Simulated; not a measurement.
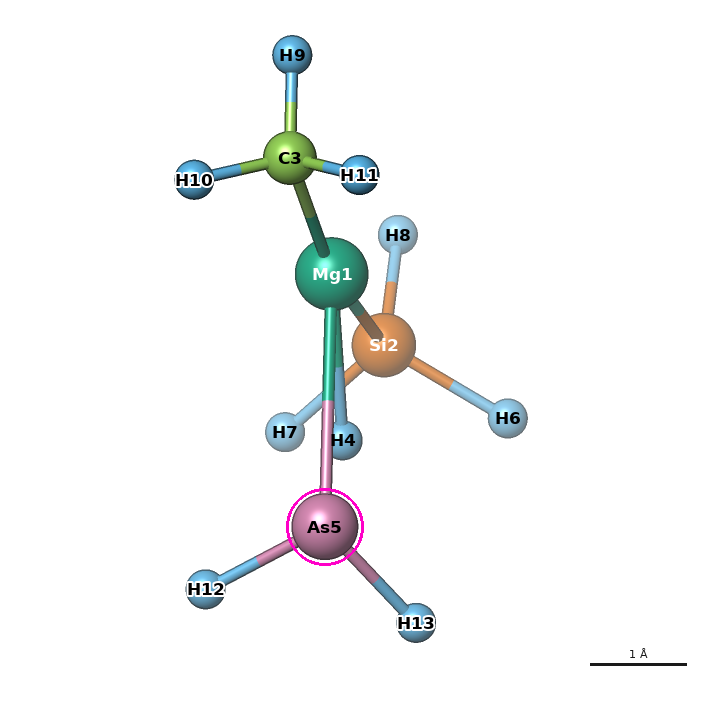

Figure made from data computed with an electronic-structure code.

Orthographic view. Distant atoms are faded towards the background colour. Geometry: start.

Q: Which atoms are bonded to the circled atom?

A: The circled atom is As5; it is bonded to Mg1, H12, H13.

Q: What is the shortest path along bonds from the circled atom to H6?

A: As5–Mg1–Si2–H6, 3 bonds; through space the two are 4.05 Å apart.

Q: Of Mg1 and C3, which is nearer the viewer?

A: C3; the bond to Mg1 points away from the viewer, so it looks shorter than its 2.09 Å.

The PBE0-D4/def2-SVP run behind this (13 atoms in its input) needed 2.8 min (wall time) on 8 threads of Intel Xeon at 2.5 GHz. The host was shared with other jobs. The program was a development build.
